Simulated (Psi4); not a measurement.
**Energy and gradient calculation of CH4ClNSi**

The run: energy and gradient calculation of CH4ClNSi. Method and program: PBE0/6-311+G**, RKS (Psi4 1.11).

The geometry comes from this level: PBE0-D4/def2-TZVP.

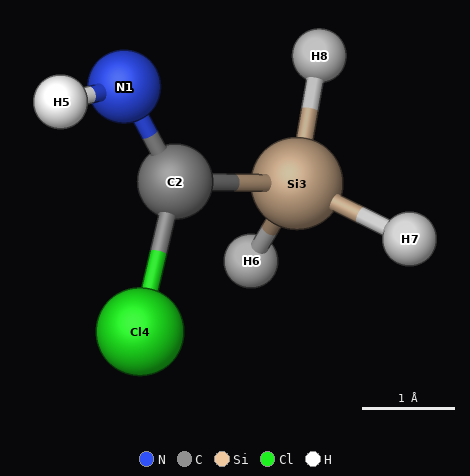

The input geometry (ball-and-stick view, seen at a tilt; atoms are numbered from 1 in the order of the input).

**The input (calc.dat)**
```
memory 1600 mb

molecule mol {
  N     -0.134000     1.454700    -0.961900
  C     -0.418500     0.335400    -0.490000
  Si     0.653400    -0.598300     0.760300
  Cl    -1.899100    -0.560600    -0.931300
  H     -0.820600     1.817500    -1.623900
  H      1.022600    -1.900500     0.155700
  H     -0.163500    -0.822600     1.976900
  H      1.851900     0.217300     1.058400
  symmetry c1
}

set globals {
  basis 6-311+G**
  scf_type df
  guess sap
}

gradient("pbe0")
```

Run as:
```bash
psi4 calc.dat calc.out -n 1
```

**Output**
```
Psi4 1.11 release

gradient() will perform analytic gradient computation.

   => Loading Basis Set <=

    Name: 6-311+G**
    Role: ORBITAL
    Keyword: BASIS

         ---------------------------------------------------------
                                   SCF
                              RKS Reference
                        1 Threads,   1525 MiB Core
         ---------------------------------------------------------

  ==> Geometry <==

    Molecular point group: c1
    Full point group: C1

    Geometry (in Angstrom), charge = 0, multiplicity = 1:

       Center              X                  Y                   Z               Mass
    ------------   -----------------  -----------------  -----------------  -----------------
         N            0.437330997986     1.590651035992    -0.649297487656    14.003074004430
         C            0.152830997986     0.471351035992    -0.177397487656    12.000000000000
         SI           1.224730997986    -0.462348964008     1.072902512344    27.976926534650
         CL          -1.327769002014    -0.424648964008    -0.618697487656    34.968852682000
         H           -0.249269002014     1.953451035992    -1.311297487656     1.007825032230
         H            1.593930997986    -1.764548964008     0.468302512344     1.007825032230
         H            0.407830997986    -0.686648964008     2.289502512344     1.007825032230
         H            2.423230997986     0.353251035992     1.371002512344     1.007825032230

  Running in c1 symmetry.

  Rotational constants: A =      0.22761  B =      0.10332  C =      0.07289 [cm^-1]
  Rotational constants: A =   6823.51812  B =   3097.59074  C =   2185.09156 [MHz]
  Nuclear repulsion =  195.402627469880798

  Charge       = 0
  Multiplicity = 1
  Electrons    = 48
  Nalpha       = 24
  Nbeta        = 24

  ==> Algorithm <==

  SCF Algorithm Type is DF.
  DIIS enabled.
  MOM disabled.
  Fractional occupation disabled.
  Guess Type is SAP.
  Energy threshold   = 1.00e-08
  Density threshold  = 1.00e-08
  Integral threshold = 1.00e-12

  ==> Primary Basis <==

  Basis Set: 6-311+G**
    Blend: 6-311+G**
    Number of shells: 64
    Number of basis functions: 128
    Number of Cartesian functions: 132
    Spherical Harmonics?: true
    Max angular momentum: 2

  ==> DFT Potential <==

   => LibXC <=

    Version 7.1.2

   => Composite Functional: PBE0 <=

    PBE0 Hyb-GGA Exchange-Correlation Functional

    Deriv               =              1
    GGA                 =           TRUE
    Meta                =          FALSE

    Exchange Hybrid     =           TRUE
    MP2 Hybrid          =          FALSE

   => Exchange Functionals <=

    0.7500   Perdew, Burke & Ernzerhof

   => Exact (HF) Exchange <=

    0.2500               HF

   => Correlation Functionals <=

    1.0000   Perdew, Burke & Ernzerhof

   => LibXC Density Thresholds  <==

    XC_HYB_GGA_XC_PBEH:  1.00E-15

   => Molecular Quadrature <=

    Radial Scheme          =       TREUTLER
    Pruning Scheme         =           NONE
    Nuclear Scheme         =       TREUTLER

    Blocking Scheme        =         OCTREE
    BS radius alpha        =              1
    Pruning alpha          =              1
    Radial Points          =             75
    Spherical Points       =            302
    Total Points           =         174195
    Total Blocks           =           1366
    Max Points             =            256
    Max Functions          =            120
    Weights Tolerance      =       1.00E-15

   => Loading Basis Set <=

    Name: (6-311+G** AUX)
    Role: JKFIT
    Keyword: DF_BASIS_SCF

  ==> Integral Setup <==

  DFHelper Memory: AOs need 0.079 GiB; user supplied 0.647 GiB.
  SCF_SUBTYPE=INCORE selected. In-core MEM_DF algorithm will be used.
  Using in-core AOs.

  ==> MemDFJK: Density-Fitted J/K Matrices <==

    J tasked:                   Yes
    K tasked:                   Yes
    wK tasked:                   No
    Memory [MiB]:               662
    Algorithm:                 Core
    Schwarz Cutoff:           1E-12
    Mask sparsity (%):       3.9917
    Fitting Condition:        1E-10

   => Auxiliary Basis Set <=

  Basis Set: (6-311+G** AUX)
    Blend: HEAVY-AUG-CC-PVTZ-JKFIT
    Number of shells: 184
    Number of basis functions: 620
    Number of Cartesian functions: 762
    Spherical Harmonics?: true
    Max angular momentum: 4

  Cached 100.0% of DFT collocation blocks in 0.471 [GiB].

  Minimum eigenvalue in the overlap matrix is 3.7700933210E-04.
  Reciprocal condition number of the overlap matrix is 4.6141103313E-05.
    Using symmetric orthogonalization.

  ==> Pre-Iterations <==

  ==> SAP guess <==

   => Molecular Quadrature <=

    Radial Scheme          =       TREUTLER
    Pruning Scheme         =           NONE
    Nuclear Scheme         =       TREUTLER

    Blocking Scheme        =         OCTREE
    BS radius alpha        =              1
    Pruning alpha          =              1
    Radial Points          =             75
    Spherical Points       =            302
    Total Points           =         174194
    Total Blocks           =           1365
    Max Points             =            256
    Max Functions          =            120
    Weights Tolerance      =       1.00E-15

   -------------------------------------------------------
    Irrep   Nso     Nmo     Nalpha   Nbeta   Ndocc  Nsocc
   -------------------------------------------------------
     A        128     128      24      24      24       0
   -------------------------------------------------------
    Total     128     128      24      24      24       0
   -------------------------------------------------------

  ==> Iterations <==

                           Total Energy        Delta E     RMS |[F,P]|

   @DF-RKS iter   1:  -840.81667102332938   -8.40817e+02   2.11266e-02 ADIIS/DIIS
   @DF-RKS iter   2:  -822.36149222469578    1.84552e+01   2.91387e-02 ADIIS/DIIS
   @DF-RKS iter   3:  -844.17031876220665   -2.18088e+01   6.51379e-03 ADIIS/DIIS
   @DF-RKS iter   4:  -844.06704399245928    1.03275e-01   8.39706e-03 ADIIS/DIIS
   @DF-RKS iter   5:  -844.56222917797754   -4.95185e-01   1.83574e-03 ADIIS/DIIS
   @DF-RKS iter   6:  -844.58817088762214   -2.59417e-02   4.26508e-04 ADIIS/DIIS
   @DF-RKS iter   7:  -844.58957044336125   -1.39956e-03   8.99553e-05 DIIS
   @DF-RKS iter   8:  -844.58962786598022   -5.74226e-05   2.03244e-05 DIIS
   @DF-RKS iter   9:  -844.58963147131192   -3.60533e-06   6.52292e-06 DIIS
   @DF-RKS iter  10:  -844.58963179509988   -3.23788e-07   1.00516e-06 DIIS
   @DF-RKS iter  11:  -844.58963180199271   -6.89283e-09   2.02513e-07 DIIS
   @DF-RKS iter  12:  -844.58963180240426   -4.11546e-10   3.76009e-08 DIIS
   @DF-RKS iter  13:  -844.58963180241892   -1.46656e-11   6.75017e-09 DIIS
  Energy and wave function converged.

  ==> Post-Iterations <==

   Electrons on quadrature grid:
      Ntotal   =   48.0000121152 ; deviation = 1.212e-05

    Orbital Energies [Eh]
    ---------------------

    Doubly Occupied:

       1A   -101.739973     2A    -66.256980     3A    -14.403426
       4A    -10.331688     5A     -9.550092     6A     -7.286074
       7A     -7.277871     8A     -7.277342     9A     -5.346083
      10A     -3.680719    11A     -3.679444    12A     -3.679444
      13A     -0.983093    14A     -0.865578    15A     -0.652315
      16A     -0.558126    17A     -0.519240    18A     -0.432351
      19A     -0.426795    20A     -0.378981    21A     -0.369735
      22A     -0.333877    23A     -0.327651    24A     -0.306988

    Virtual:

      25A     -0.045592    26A     -0.004075    27A      0.002554
      28A      0.020058    29A      0.038102    30A      0.041086
      31A      0.041164    32A      0.049897    33A      0.063380
      34A      0.073985    35A      0.085451    36A      0.104102
      37A      0.108384    38A      0.119030    39A      0.120173
      40A      0.131520    41A      0.153787    42A      0.175028
      43A      0.193659    44A      0.198978    45A      0.199606
      46A      0.253798    47A      0.260592    48A      0.266411
      49A      0.293328    50A      0.315050    51A      0.337909
      52A      0.378523    53A      0.409644    54A      0.435484
      55A      0.449189    56A      0.471215    57A      0.495328
      58A      0.504435    59A      0.516113    60A      0.566243
      61A      0.597334    62A      0.607289    63A      0.615055
      64A      0.784510    65A      0.803470    66A      0.809496
      67A      0.827329    68A      0.837867    69A      0.843571
      70A      0.863991    71A      0.872616    72A      0.883940
      73A      0.913505    74A      0.934397    75A      0.955029
      76A      1.063637    77A      1.145073    78A      1.180622
      79A      1.228088    80A      1.261625    81A      1.269548
      82A      1.270500    83A      1.284069    84A      1.328223
      85A      1.444771    86A      1.462715    87A      1.530837
      88A      1.541741    89A      1.611091    90A      1.624439
      91A      1.663156    92A      1.717033    93A      1.751943
      94A      1.915751    95A      1.938463    96A      2.041821
      97A      2.110111    98A      2.129921    99A      2.268153
     100A      2.333826   101A      2.337002   102A      2.461224
     103A      2.466486   104A      2.549839   105A      2.621871
     106A      2.647908   107A      2.694522   108A      2.714052
     109A      2.819651   110A      2.873977   111A      3.045956
     112A      3.161527   113A      3.314148   114A      3.910464
     115A      4.266312   116A      4.803201   117A      5.680207
     118A      9.778053   119A     11.486179   120A     11.500100
     121A     11.508081   122A     23.844115   123A     25.879217
     124A     26.016562   125A     26.381727   126A     35.713197
     127A    141.314273   128A    215.970654

    Final Occupation by Irrep:
              A
    DOCC [    24 ]
    NA   [    24 ]
    NB   [    24 ]

  @DF-RKS Final Energy:  -844.58963180241892

   => Energetics <=

    Nuclear Repulsion Energy =            195.4026274698807981
    One-Electron Energy =               -1553.1241898713180944
    Two-Electron Energy =                 560.4375513273437264
    DFT Exchange-Correlation Energy =     -47.3056207283253940
    Empirical Dispersion Energy =           0.0000000000000000
    VV10 Nonlocal Energy =                  0.0000000000000000
    Total Energy =                       -844.5896318024189213

Computation Completed

Properties will be evaluated at   0.000000,   0.000000,   0.000000 [a0]

Properties computed using the SCF density matrix

 Multipole Moments:

 ------------------------------------------------------------------------------------
     Multipole            Electronic (a.u.)      Nuclear  (a.u.)        Total (a.u.)
 ------------------------------------------------------------------------------------

 L = 1.  Multiply by 2.5417464519 to convert [e a0] to [Debye]
 Dipole X            :         -5.0927625            5.1555280            0.0627654
 Dipole Y            :         -0.3457148            0.2385774           -0.1071374
 Dipole Z            :         -3.1289869            3.2329824            0.1039954
 Magnitude           :                                                    0.1619660

 ------------------------------------------------------------------------------------

	total time  =          7 seconds =       0.12 minutes

         ------------------------------------------------------------
                                   SCF GRAD
         ------------------------------------------------------------

  ==> Geometry <==

    Molecular point group: c1
    Full point group: C1

    Geometry (in Angstrom), charge = 0, multiplicity = 1:

       Center              X                  Y                   Z               Mass
    ------------   -----------------  -----------------  -----------------  -----------------
         N            0.437330997986     1.590651035992    -0.649297487656    14.003074004430
         C            0.152830997986     0.471351035992    -0.177397487656    12.000000000000
         SI           1.224730997986    -0.462348964008     1.072902512344    27.976926534650
         CL          -1.327769002014    -0.424648964008    -0.618697487656    34.968852682000
         H           -0.249269002014     1.953451035992    -1.311297487656     1.007825032230
         H            1.593930997986    -1.764548964008     0.468302512344     1.007825032230
         H            0.407830997986    -0.686648964008     2.289502512344     1.007825032230
         H            2.423230997986     0.353251035992     1.371002512344     1.007825032230

  Nuclear repulsion =  195.402627469880798

  ==> Basis Set <==

  Basis Set: 6-311+G**
    Blend: 6-311+G**
    Number of shells: 64
    Number of basis functions: 128
    Number of Cartesian functions: 132
    Spherical Harmonics?: true
    Max angular momentum: 2

  ==> DFJKGrad: Density-Fitted SCF Gradients <==

    Gradient:                    1
    J tasked:                  Yes
    K tasked:                  Yes
    wK tasked:                  No
    Integrals threads:           1
    Memory [MiB]:             1144
    Schwarz Cutoff:          1E-12
    Fitting Condition:       1E-10

   => Auxiliary Basis Set <=

  Basis Set: (6-311+G** AUX)
    Blend: HEAVY-AUG-CC-PVTZ-JKFIT
    Number of shells: 184
    Number of basis functions: 620
    Number of Cartesian functions: 762
    Spherical Harmonics?: true
    Max angular momentum: 4

  ==> DFT Potential <==

   => LibXC <=

    Version 7.1.2

   => Composite Functional: PBE0 <=

    PBE0 Hyb-GGA Exchange-Correlation Functional

    Deriv               =              1
    GGA                 =           TRUE
    Meta                =          FALSE

    Exchange Hybrid     =           TRUE
    MP2 Hybrid          =          FALSE

   => Exchange Functionals <=

    0.7500   Perdew, Burke & Ernzerhof

   => Exact (HF) Exchange <=

    0.2500               HF

   => Correlation Functionals <=

    1.0000   Perdew, Burke & Ernzerhof

   => LibXC Density Thresholds  <==

    XC_HYB_GGA_XC_PBEH:  1.00E-15

   => Molecular Quadrature <=

    Radial Scheme          =       TREUTLER
    Pruning Scheme         =           NONE
    Nuclear Scheme         =       TREUTLER

    Blocking Scheme        =         OCTREE
    BS radius alpha        =              1
    Pruning alpha          =              1
    Radial Points          =             75
    Spherical Points       =            302
    Total Points           =         174195
    Total Blocks           =           1366
    Max Points             =            256
    Max Functions          =            120
    Weights Tolerance      =       1.00E-15

  -Total Gradient:
     Atom            X                  Y                   Z
    ------   -----------------  -----------------  -----------------
       1       -0.001732981796    -0.003774346454     0.001086173378
       2       -0.000920804195     0.000888844392    -0.001116635491
       3       -0.001519181077     0.000422070582    -0.001264513458
       4        0.004265931449     0.002263615725     0.001449222461
       5        0.000319619408    -0.000226946756     0.000346079710
       6       -0.000234607156     0.000927188525     0.000509847731
       7        0.000652584807     0.000127575314    -0.000842498219
       8       -0.000820476988    -0.000649252408    -0.000148603948

	total time  =          1 seconds =       0.02 minutes

    Psi4 run time: 0:00:08.18
```

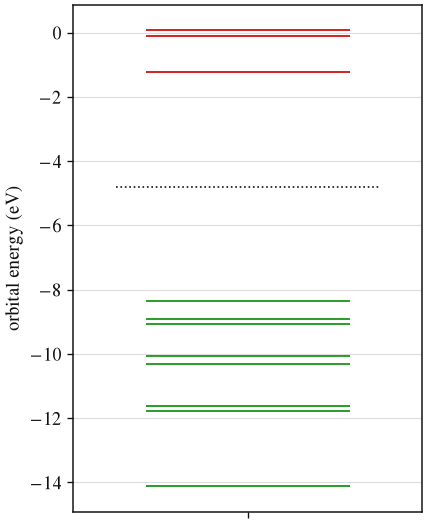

Orbital energies near the frontier; the dotted line parts filled from empty levels, and levels within 0.02 eV of each other stand side by side. Highest filled −8.35 eV, lowest empty −1.24 eV, 7.11 eV apart.

**Summary**

```json
{"quantity": "outcome", "value": "converged"}
{"quantity": "total energy", "value": "−844.589632 hartree"}
{"quantity": "basis functions", "value": "128"}
{"quantity": "largest force", "value": "0.259 eV/Å"}
{"quantity": "HOMO", "value": "−8.35 eV"}
{"quantity": "LUMO", "value": "−1.24 eV"}
{"quantity": "dipole moment", "value": "0.41 D"}
{"quantity": "hardware", "value": "1 thread of INTEL XEON PLATINUM @ 2.30GHz (Emerald Rapids), 24 GiB of memory available, shared host"}
{"quantity": "wall time", "value": "9 s"}
{"quantity": "peak memory", "value": "0.78 GiB"}
```
